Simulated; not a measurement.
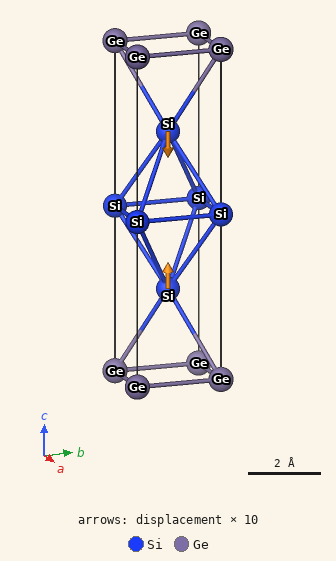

This is a relaxation of crystalline Si₃Ge (a generated structure, set up in Cmmm). The starting structure is drawn; orange arrows show the displacements (the part carried along by the change of the cell is left out), magnified 10 times.

A ball-and-stick model of the cell of the calculation, seen slightly off an axis.

Method: DFT PBE, scalar-relativistic, plane waves, PAW.

Input
```yaml
crystal:
  lattice:
    - [1.6297762027, -2.0589033076, 0.0]
    - [1.6297762027, 2.0589033076, 0.0]
    - [0.0, 0.0, 9.3864402635]
  atoms:
    - { symbol: Si, position: [0.5, 0.5, 0.7383507306] }
    - { symbol: Si, position: [0.0, 0.0, 0.5] }
    - { symbol: Si, position: [0.5, 0.5, 0.2616492694] }
    - { symbol: Ge, position: [0.0, 0.0, 0.0] }
basis:
  ecutwfc: 420
kpoints:
  mp_grid: { grid: [18, 18, 6] }
hamiltonian:
  xc: pbe
scf:
  occupations: { method: gaussian, width: 0.1 }
output:
  forces: true
  stress: true
  eigenvalues: true
  write_density: true
  write_potential: true
  elf: true
  volumetric_format: npy
relax:
  adjacent_minimum: "off"
  f_tol: 0.01
  max_steps: 80
  cell: { stress_tol: 0.05 }
```

Run as
```bash
dft run input.yaml --threads 1 --pin off --max-ram 2560MiB --backend cpu --events-out ev --progress --plain --runs-dir out
```

Atoms of which element are displaced furthest, and by how much?

Silicon: up to 0.076 Å, against 0.000 Å for germanium.

Describe the change and its energy.

The energy falls by 16.7 meV per atom in 12 accepted moves (16 points after the start). The largest force component goes from 0.2 to 0.00015 eV/Å. The pressure goes from 1.31 to −0.01 GPa. The line search rejected the trial steps at points 8, 10 of the run, counted from 0. At 2 points the geometry stayed and the basis and grid were re-selected for the new cell (energy shift of 0.4 meV per atom at most each time). The largest moves relative to the cell, 0.076 Å, are those of Si1 and Si3. Si3 goes along +c. Ge stays in place. The drawn cell changes as follows: a = b 2.626 → 2.777 Å (+5.8 %), c 9.386 → 8.532 Å (−9.1 %), γ 103.3° → 104.7°; the volume changes by +1.1 %. Among the contacts that change: Si1–Si2 2.768 → 2.590 Å, Si1–Si1 2.626 → 2.777 Å, Ge4–Ge4 2.626 → 2.777 Å, Si1–Si2 (another image) 3.040 → 2.944 Å. Bond angles that change, for instance: Si2–Si1–Si2 72.1° → 81.8°, Si1–Si1–Si2 68.6° → 66.4°, Si1–Si1–Si2 111.4° → 113.6°. The space group stays Cmmm (No. 65).

Run time: the PBE cell relaxation behind this (4 atoms in its input) took 8.2 min (wall time) on one thread of Arm Neoverse V1, with a peak memory of 0.66 GiB. The host was shared, so the time is rough. The program was a development build.
